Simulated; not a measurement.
**SiH₄ClF: geometry relaxation**

SiH₄ClF, computed with RKS revPBE/6-31G*.

The input holds or restrains some coordinates. It belongs to a series of runs on one base structure; here: pulled along the bonds that form and break, towards end B.

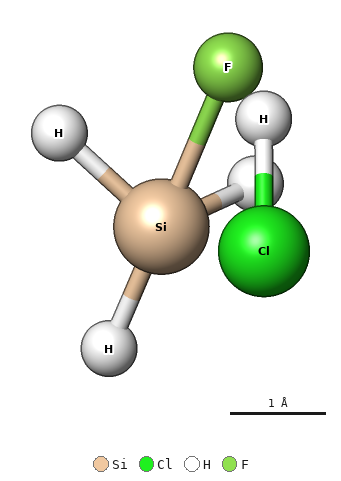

Figure 1. The input geometry (ball-and-stick view, seen at a tilt).

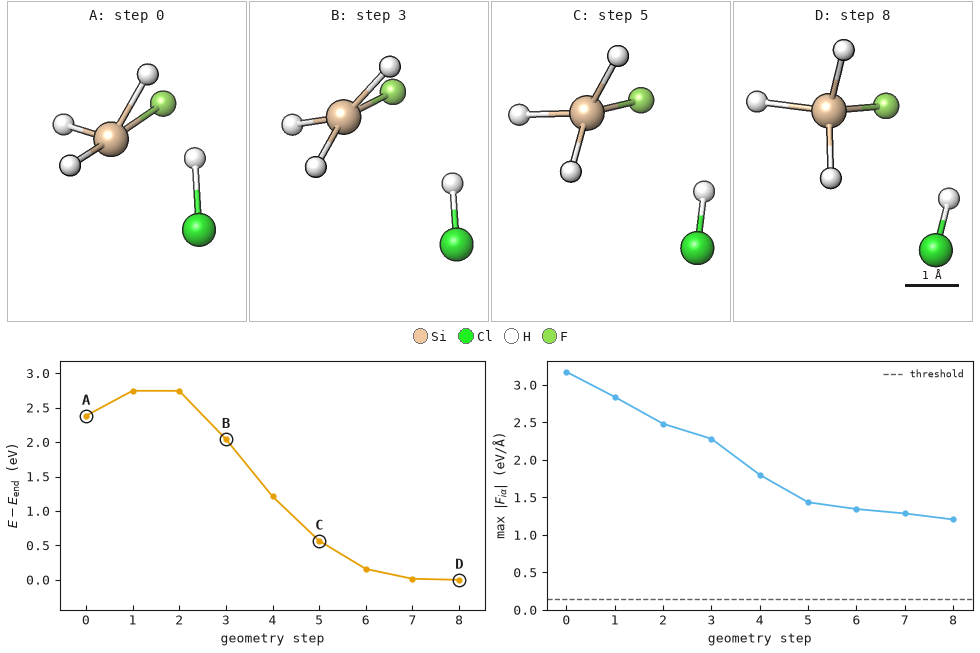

Figure 2. Frames of the restrained relaxation (ball-and-stick view, seen at a tilt) above the curves, on which the letters mark them (the first geometry is step 0 here and step 1 in the log).

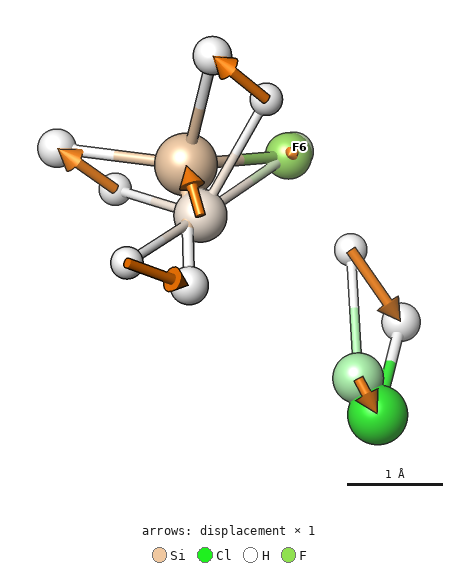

Figure 3. Start (faint) and end (solid) with the displacements as orange arrows, at true length (ball-and-stick view, seen at a tilt). The two geometries are laid on each other by the best rigid fit. H7 moves most after the best rigid fit: 0.93 Å. By element the largest moves are H 0.93 Å, Si 0.59 Å, Cl 0.44 Å, F 0.11 Å. Among the contacts that change: Si1–F6 1.890 → 1.617 Å, Cl2–H7 1.559 → 1.334 Å, Si1–H4 1.459 → 1.501 Å, Si1–H3 1.460 → 1.489 Å. Among the angles that change: H3–Si1–F6 178.9° → 114.6°, H4–Si1–F6 70.0° → 107.0°. Over 8 geometry steps the energy falls by 2.383 eV. Largest force component: 3.2 eV/Å at the start, 1.2 eV/Å at the end. (Atoms are counted from 1 in the order of the input.)

The input that produced these results follows, with the program's output.

**Input file**
```yaml
crystal:
  periodic: [false, false, false]
  atoms:
    - { symbol: Si, position_ang: [0.0, 0.0, 0.0] }
    - { symbol: Cl, position_ang: [0.0, 0.0, 2.48] }
    - { symbol: H, position_ang: [1.3768, 0.0, -0.4862] }
    - { symbol: H, position_ang: [-0.6877, 1.1914, -0.4862] }
    - { symbol: H, position_ang: [-0.6877, -1.1914, -0.4862] }
    - { symbol: F, position_ang: [-1.7936, 0.0, 0.596] }
    - { symbol: H, position_ang: [-1.3527, 0.0, 1.7054] }
basis:
  gaussian: { orbitals: "6-31G*" }
hamiltonian:
  xc: revpbe
relax:
  f_tol: 0.15
  max_steps: 25
  restrain:
    - { distance: [0, 5], at: 1.59, k: 30.0 }
    - { distance: [6, 1], at: 1.37, k: 30.0 }
    - { distance: [0, 1], at: 3.33, k: 30.0 }
    - { distance: [6, 5], at: 2.12, k: 30.0 }
```

Launch command:
```bash
dft run input.yaml --threads 1 --pin off --max-ram 2048MiB --backend cpu --events-out ev --progress --plain --runs-dir out
```

**Log**
```
The last accepted step is kept in [file] (removed where the run ends without a failure and the disk answers)
Engine: dft, aarch64-unknown-linux-gnu
Functional definition: revPBE
  parameter kappa = 1.245
  parameter beta = 0.06672455060314922
  exchange = pbe_x(kappa = kappa, mu = beta*pi^2/3)
  correlation = pbe_c(beta = beta)
745 factors; their error is unknown
mean field evaluation 1: about -23173.1370 eV, gradient 3.0e1 eV
mean field evaluation 2: about -23168.1710 eV, gradient 6.4e1 eV
mean field evaluation 4: about -23174.8136 eV, gradient 2.6e0 eV
mean field evaluation 8: about -23174.8353 eV, gradient 3.9e-2 eV
mean field evaluation 16: about -23174.7847 eV, gradient 4.9e-5 eV
mean field -23174.78471550 eV, -851.6576298613 hartree, gradient 4.9e-5 eV, S^2 0.000000; 0 other end points of the search recorded, 0 dependent functions left out
the calculation of the forces begins
reference -23174.78475248 eV, -851.6576312205 hartree; 22, 22 occupied and 39, 39 virtual orbitals, 745 factors
relax step   1: F+E_penalty+E_count = -23174.78471550 eV  Δ(F+E_penalty+E_count) = +0.000e0 eV  max|allowed force component| = 3.174e0 eV/Å  E_restraint = 25.59002502 eV  max|allowed force component, restraints' pulls added| = 2.759e1 eV/Å  Δτ_max = 0.0000 Å  (26 SCF iters, accepted)
  distance Si 0 - F 5 = 1.8900 Å
  distance H 6 - Cl 1 = 1.5588 Å
  distance Si 0 - Cl 1 = 2.4800 Å
  distance H 6 - F 5 = 1.1938 Å
these checks for a lower state are left out or cut short: starts, cluster_reference, orbital_swaps, neighbouring_geometries, increment
745 factors; their error is unknown
mean field -23174.42118432 eV, -851.6442703367 hartree, gradient 1.0e-5 eV, S^2 0.000000; 0 other end points of the search recorded, 0 dependent functions left out
the calculation of the forces begins
reference -23174.42122278 eV, -851.6442717502 hartree; 22, 22 occupied and 39, 39 virtual orbitals, 745 factors
relax step   2: F+E_penalty+E_count = -23174.42118432 eV  Δ(F+E_penalty+E_count) = +3.635e-1 eV  max|allowed force component| = 2.841e0 eV/Å  E_restraint = 10.36728505 eV  max|allowed force component, restraints' pulls added| = 1.961e1 eV/Å  Δτ_max = 0.1989 Å  (32 SCF iters, accepted)
  distance Si 0 - F 5 = 1.8303 Å
  distance H 6 - Cl 1 = 1.4872 Å
  distance Si 0 - Cl 1 = 2.8513 Å
  distance H 6 - F 5 = 1.4951 Å
these checks for a lower state are left out or cut short: starts, cluster_reference, orbital_swaps, neighbouring_geometries, increment
745 factors; their error is unknown
mean field evaluation 32: about -23174.4225 eV, gradient 3.5e-4 eV
mean field -23174.42245428 eV, -851.6443170072 hartree, gradient 1.8e-5 eV, S^2 0.000000; 0 other end points of the search recorded, 0 dependent functions left out
the calculation of the forces begins
reference -23174.42249322 eV, -851.6443184379 hartree; 22, 22 occupied and 39, 39 virtual orbitals, 745 factors
relax step   3: F+E_penalty+E_count = -23174.42245428 eV  Δ(F+E_penalty+E_count) = -1.270e-3 eV  max|allowed force component| = 2.482e0 eV/Å  E_restraint = 2.46668483 eV  max|allowed force component, restraints' pulls added| = 9.146e0 eV/Å  Δτ_max = 0.1948 Å  (31 SCF iters, accepted)
  distance Si 0 - F 5 = 1.7419 Å
  distance H 6 - Cl 1 = 1.3798 Å
  distance Si 0 - Cl 1 = 3.0997 Å
  distance H 6 - F 5 = 1.8230 Å
these checks for a lower state are left out or cut short: starts, cluster_reference, orbital_swaps, neighbouring_geometries, increment
745 factors; their error is unknown
mean field -23175.12287336 eV, -851.6700569336 hartree, gradient 2.3e-5 eV, S^2 0.000000; 0 other end points of the search recorded, 0 dependent functions left out
the calculation of the forces begins
reference -23175.12291286 eV, -851.6700583852 hartree; 22, 22 occupied and 39, 39 virtual orbitals, 745 factors
relax step   4: F+E_penalty+E_count = -23175.12287336 eV  Δ(F+E_penalty+E_count) = -7.004e-1 eV  max|allowed force component| = 2.282e0 eV/Å  E_restraint = 0.16189321 eV  max|allowed force component, restraints' pulls added| = 1.454e0 eV/Å  Δτ_max = 0.1903 Å  (32 SCF iters, accepted)
  distance Si 0 - F 5 = 1.6579 Å
  distance H 6 - Cl 1 = 1.3224 Å
  distance Si 0 - Cl 1 = 3.3022 Å
  distance H 6 - F 5 = 2.0640 Å
these checks for a lower state are left out or cut short: starts, cluster_reference, orbital_swaps, neighbouring_geometries, increment
745 factors; their error is unknown
mean field -23175.95576745 eV, -851.7006652268 hartree, gradient 1.8e-5 eV, S^2 0.000000; 0 other end points of the search recorded, 0 dependent functions left out
the calculation of the forces begins
reference -23175.95580735 eV, -851.7006666931 hartree; 22, 22 occupied and 39, 39 virtual orbitals, 745 factors
relax step   5: F+E_penalty+E_count = -23175.95576745 eV  Δ(F+E_penalty+E_count) = -8.329e-1 eV  max|allowed force component| = 1.802e0 eV/Å  E_restraint = 0.06272901 eV  max|allowed force component, restraints' pulls added| = 9.683e-1 eV/Å  Δτ_max = 0.1948 Å  (32 SCF iters, accepted)
  distance Si 0 - F 5 = 1.6410 Å
  distance H 6 - Cl 1 = 1.3396 Å
  distance Si 0 - Cl 1 = 3.3474 Å
  distance H 6 - F 5 = 2.1011 Å
these checks for a lower state are left out or cut short: starts, cluster_reference, orbital_swaps, neighbouring_geometries, increment
745 factors; their error is unknown
mean field -23176.60018774 eV, -851.7243472356 hartree, gradient 2.0e-5 eV, S^2 0.000000; 0 other end points of the search recorded, 0 dependent functions left out
the calculation of the forces begins
reference -23176.60022823 eV, -851.7243487236 hartree; 22, 22 occupied and 39, 39 virtual orbitals, 745 factors
relax step   6: F+E_penalty+E_count = -23176.60018774 eV  Δ(F+E_penalty+E_count) = -6.444e-1 eV  max|allowed force component| = 1.436e0 eV/Å  E_restraint = 0.03580066 eV  max|allowed force component, restraints' pulls added| = 6.952e-1 eV/Å  Δτ_max = 0.1946 Å  (26 SCF iters, accepted)
  distance Si 0 - F 5 = 1.6236 Å
  distance H 6 - Cl 1 = 1.3470 Å
  distance Si 0 - Cl 1 = 3.3499 Å
  distance H 6 - F 5 = 2.1017 Å
these checks for a lower state are left out or cut short: starts, cluster_reference, orbital_swaps, neighbouring_geometries, increment
745 factors; their error is unknown
mean field evaluation 64: about -23177.0089 eV, gradient 1.4e-1 eV
mean field -23177.00899830 eV, -851.7393707466 hartree, gradient 1.7e-5 eV, S^2 0.000000; 0 other end points of the search recorded, 0 dependent functions left out
the calculation of the forces begins
reference -23177.00903890 eV, -851.7393722385 hartree; 22, 22 occupied and 39, 39 virtual orbitals, 745 factors
relax step   7: F+E_penalty+E_count = -23177.00899830 eV  Δ(F+E_penalty+E_count) = -4.088e-1 eV  max|allowed force component| = 1.345e0 eV/Å  E_restraint = 0.03689398 eV  max|allowed force component, restraints' pulls added| = 5.341e-1 eV/Å  Δτ_max = 0.1948 Å  (26 SCF iters, accepted)
  distance Si 0 - F 5 = 1.6255 Å
  distance H 6 - Cl 1 = 1.3438 Å
  distance Si 0 - Cl 1 = 3.3498 Å
  distance H 6 - F 5 = 2.1089 Å
these checks for a lower state are left out or cut short: starts, cluster_reference, orbital_swaps, neighbouring_geometries, increment
745 factors; their error is unknown
mean field -23177.15222227 eV, -851.7446341305 hartree, gradient 9.7e-6 eV, S^2 0.000000; 0 other end points of the search recorded, 0 dependent functions left out
the calculation of the forces begins
reference -23177.15226302 eV, -851.7446356281 hartree; 22, 22 occupied and 39, 39 virtual orbitals, 745 factors
relax step   8: F+E_penalty+E_count = -23177.15222227 eV  Δ(F+E_penalty+E_count) = -1.432e-1 eV  max|allowed force component| = 1.287e0 eV/Å  E_restraint = 0.03209865 eV  max|allowed force component, restraints' pulls added| = 4.755e-1 eV/Å  Δτ_max = 0.1947 Å  (27 SCF iters, accepted)
  distance Si 0 - F 5 = 1.6130 Å
  distance H 6 - Cl 1 = 1.3379 Å
  distance Si 0 - Cl 1 = 3.3541 Å
  distance H 6 - F 5 = 2.1196 Å
these checks for a lower state are left out or cut short: starts, cluster_reference, orbital_swaps, neighbouring_geometries, increment
745 factors; their error is unknown
mean field -23177.16735017 eV, -851.7451900705 hartree, gradient 2.1e-5 eV, S^2 0.000000; 0 other end points of the search recorded, 0 dependent functions left out
the calculation of the forces begins
reference -23177.16739101 eV, -851.7451915715 hartree; 22, 22 occupied and 39, 39 virtual orbitals, 745 factors
relax step   9: F+E_penalty+E_count = -23177.16735017 eV  Δ(F+E_penalty+E_count) = -1.513e-2 eV  max|allowed force component| = 1.206e0 eV/Å  E_restraint = 0.03799907 eV  max|allowed force component, restraints' pulls added| = 5.242e-2 eV/Å  Δτ_max = 0.0787 Å  (26 SCF iters, accepted)
  distance Si 0 - F 5 = 1.6171 Å
  distance H 6 - Cl 1 = 1.3343 Å
  distance Si 0 - Cl 1 = 3.3528 Å
  distance H 6 - F 5 = 2.1193 Å
745 factors; their error is unknown
mean field evaluation 96: about -23177.1674 eV, gradient 5.2e-3 eV
mean field -23177.16735017 eV, -851.7451900705 hartree, gradient 2.1e-5 eV, S^2 0.000000; 1 other end points of the search recorded, 0 dependent functions left out
the calculation of the forces begins
reference -23177.16739101 eV, -851.7451915715 hartree; 22, 22 occupied and 39, 39 virtual orbitals, 745 factors
Total energy: -23177.16739101 eV, -851.7451915715 hartree
Atom 0 at    -0.397779     0.000000    -0.424474 Å, force     0.549406     0.000000    -1.206245 eV/Å
Atom 1 at     0.163661     0.000000     2.881013 Å, force    -0.905288     0.000000     0.503887 eV/Å
Atom 2 at     0.914093    -0.000000     0.278960 Å, force    -0.030807    -0.000000    -0.041023 eV/Å
Atom 3 at    -0.499210     1.225691    -1.284581 Å, force     0.014450     0.002918     0.004051 eV/Å
Atom 4 at    -0.499210    -1.225691    -1.284581 Å, force     0.014450    -0.002918     0.004051 eV/Å
Atom 5 at    -1.685241     0.000000     0.554089 Å, force    -0.650170     0.000000     0.562237 eV/Å
Atom 6 at    -1.141213    -0.000000     2.602373 Å, force     1.007959    -0.000000     0.173042 eV/Å
Dipole moment:    -0.083454     0.000000    -0.188486 e Å
```

**Trajectory as extended XYZ (Å, eV, eV/Å), 9 frames, from step=1 to step=9**
```
7
Properties=species:S:1:pos:R:3:forces:R:3 step=1 energy=-23174.78472
Si    0.0000    0.0000    0.0000   -1.2578   0.0000  -0.4731
Cl    0.0000    0.0000    2.4800    0.7798   0.0000  -0.7362
H     1.3768    0.0000   -0.4862    1.2104   0.0000   0.6098
H    -0.6877    1.1914   -0.4862    0.9761   1.2568  -0.7636
H    -0.6877   -1.1914   -0.4862    0.9761  -1.2568  -0.7636
F    -1.7936    0.0000    0.5960   -1.6185   0.0000   3.1742
H    -1.3527    0.0000    1.7054   -1.0661   0.0000  -1.0474
7
Properties=species:S:1:pos:R:3:forces:R:3 step=2 energy=-23174.42118
Si   -0.0762    0.0000   -0.1735   -1.0502   0.0000  -0.0334
Cl   -0.0246    0.0000    2.6773   -0.9210   0.0000  -1.1979
H     1.3869    0.0000   -0.4793    0.4762   0.0000   0.8255
H    -0.6841    1.2349   -0.5163    0.6771   1.9748  -1.2744
H    -0.6841   -1.2349   -0.5163    0.6771  -1.9748  -1.2744
F    -1.7917    0.0000    0.4647   -0.4525   0.0000   2.8405
H    -1.2712    0.0000    1.8662    0.5934   0.0000   0.1141
7
Properties=species:S:1:pos:R:3:forces:R:3 step=3 energy=-23174.42245
Si   -0.1531    0.0000   -0.2964   -0.1750   0.0000  -0.0505
Cl   -0.0421    0.0000    2.8013   -0.9960   0.0000  -0.8082
H     1.3817    0.0000   -0.4597   -0.3169   0.0000   0.8391
H    -0.6760    1.2771   -0.5442    0.6562   2.4575  -1.5040
H    -0.6760   -1.2771   -0.5442    0.6562  -2.4575  -1.5040
F    -1.7823    0.0000    0.3199   -0.6403   0.0000   2.4821
H    -1.1971    0.0000    2.0463    0.8158   0.0000   0.5454
7
Properties=species:S:1:pos:R:3:forces:R:3 step=4 energy=-23175.12287
Si   -0.2486    0.0000   -0.3893    0.4752   0.0000  -0.3243
Cl   -0.0294    0.0000    2.9057   -0.4087   0.0000  -0.2465
H     1.3282    0.0000   -0.4051   -0.8092   0.0000   0.7598
H    -0.6264    1.3794   -0.6421    0.7074   1.1721  -1.3539
H    -0.6264   -1.3794   -0.6421    0.7074  -1.1721  -1.3539
F    -1.7736    0.0000    0.2612   -0.9750   0.0000   2.2818
H    -1.1688    0.0000    2.2345    0.3029   0.0000   0.2370
7
Properties=species:S:1:pos:R:3:forces:R:3 step=5 energy=-23175.95577
Si   -0.3168    0.0000   -0.3932    0.3451   0.0000  -0.9755
Cl    0.0194    0.0000    2.9373   -0.8809   0.0000  -0.3228
H     1.2344    0.0000   -0.2975   -0.6423   0.0000   0.9010
H    -0.5547    1.4305   -0.8159    0.3481  -0.2227  -0.9026
H    -0.5547   -1.4305   -0.8159    0.3481   0.2227  -0.9026
F    -1.7819    0.0000    0.3459   -0.3426   0.0000   1.8018
H    -1.1905    0.0000    2.3621    0.8244   0.0000   0.4008
7
Properties=species:S:1:pos:R:3:forces:R:3 step=6 energy=-23176.60019
Si   -0.3564    0.0000   -0.4044    0.7335   0.0000  -1.4358
Cl    0.0645    0.0000    2.9190   -1.1117   0.0000  -0.0875
H     1.1557    0.0000   -0.1195   -0.6806   0.0000   0.6952
H    -0.5307    1.3970   -1.0057    0.1488  -0.6571  -0.4689
H    -0.5307   -1.3970   -1.0057    0.1488   0.6571  -0.4689
F    -1.7358    0.0000    0.4519   -0.3915   0.0000   1.4065
H    -1.2114    0.0000    2.4872    1.1527   0.0000   0.3594
7
Properties=species:S:1:pos:R:3:forces:R:3 step=7 energy=-23177.00900
Si   -0.3711    0.0000   -0.4151    0.5413   0.0000  -1.3451
Cl    0.0998    0.0000    2.9014   -1.0809   0.0000   0.2063
H     1.0727    0.0000    0.0567   -0.5341   0.0000   0.3458
H    -0.5230    1.3169   -1.1623    0.0818  -0.4739  -0.1440
H    -0.5230   -1.3169   -1.1623    0.0818   0.4739  -0.1440
F    -1.6959    0.0000    0.5267   -0.2774   0.0000   0.8259
H    -1.2044    0.0000    2.5776    1.1874   0.0000   0.2552
7
Properties=species:S:1:pos:R:3:forces:R:3 step=8 energy=-23177.15222
Si   -0.3954    0.0000   -0.4275    0.9051   0.0000  -1.2870
Cl    0.1396    0.0000    2.8836   -0.9780   0.0000   0.4576
H     0.9647    0.0000    0.2187   -0.3155   0.0000  -0.0374
H    -0.5064    1.2459   -1.2699   -0.0003  -0.1434   0.0192
H    -0.5064   -1.2459   -1.2699   -0.0003   0.1434   0.0192
F    -1.6680    0.0000    0.5635   -0.7195   0.0000   0.6399
H    -1.1730    0.0000    2.6244    1.1086   0.0000   0.1885
7
Properties=species:S:1:pos:R:3:forces:R:3 step=9 energy=-23177.16735
Si   -0.3978    0.0000   -0.4245    0.5494   0.0000  -1.2062
Cl    0.1637    0.0000    2.8810   -0.9053   0.0000   0.5039
H     0.9141    0.0000    0.2790   -0.0308   0.0000  -0.0410
H    -0.4992    1.2257   -1.2846    0.0144   0.0029   0.0041
H    -0.4992   -1.2257   -1.2846    0.0144  -0.0029   0.0041
F    -1.6852    0.0000    0.5541   -0.6502   0.0000   0.5622
H    -1.1412    0.0000    2.6024    1.0080   0.0000   0.1730
```

**Key numbers**

| quantity | value |
| --- | --- |
| outcome | converged under the restraints of the input |
| total energy | −23177.1674 eV |
| mean-field energy | −23177.1674 eV |
| largest force (length of the vector) at the end, held atoms and coordinates included | 1.325 eV/Å |
| hardware | 1 thread of Arm Neoverse V2, 24 GiB of memory available, shared host |
| wall time | 14 s |
| peak memory | 0.12 GiB |
